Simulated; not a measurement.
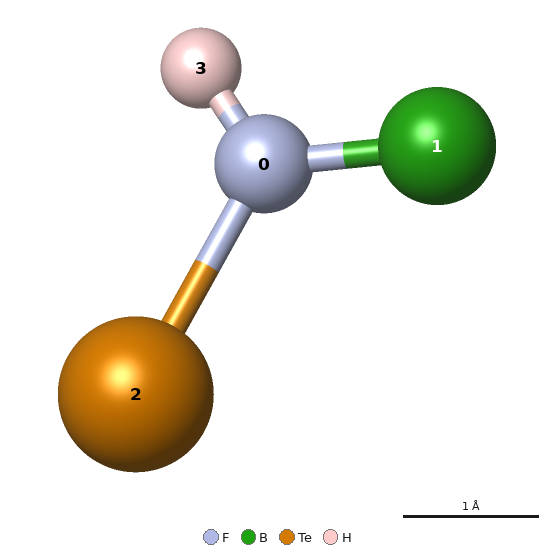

The structure as it stands in the input. Atoms are numbered from 0, in the order of the input.

The calculation was set up as follows.

```yaml
crystal:
  periodic: [false, false, false]
  atoms:
    - {symbol: F, position_ang: [-0.183982, 0.104514, -0.053638]}
    - {symbol: B, position_ang: [-0.100758, 0.999092, -1.019653]}
    - {symbol: Te, position_ang: [1.396754, -0.925856, 0.546371]}
    - {symbol: H, position_ang: [-0.984551, -0.047807, 0.351317]}
basis:
  gaussian: {orbitals: def2-SVP}
magnetization: {spin_polarized: true, initial_magnetization: 1}
hamiltonian: {xc: pbe, dispersion: d4}
relax: {f_tol: 0.03, max_steps: 250}
```

It was started with:

```sh
dft run in.yaml --threads 2 --pin off --events-out ev --progress --plain --max-ram 4352MiB
```

What the program printed (its end):

```
mean field -10693.26355290 eV, -392.9701874149 hartree, gradient 2.3e-5 eV, S^2 0.766923; 3 other end points of the search recorded, 0 dependent functions left out
the calculation of the forces begins
reference -10693.26357935 eV, -392.9701883867 hartree; 20, 19 occupied and 39, 40 virtual orbitals, 680 factors
Total energy: -10693.33355527 eV, -392.9727599543 hartree
Atom 0 at    -1.270644    -0.203220     0.599554 Å, force    -0.005411     0.000388     0.001258 eV/Å
Atom 1 at     0.657454     0.338580    -0.556685 Å, force     0.009088    -0.004606     0.002089 eV/Å
Atom 2 at     2.459020    -0.438054    -0.290757 Å, force    -0.007118     0.004681    -0.002755 eV/Å
Atom 3 at    -1.718368     0.432637     0.072285 Å, force     0.003441    -0.000462    -0.000592 eV/Å
Dipole moment:    -0.399954     0.160374    -0.045144 e Å
```

The calculation behind this (4 atoms in its input) took 41 s of wall time on 2 threads of Arm Neoverse V1. The host was shared, and the program was a development build.
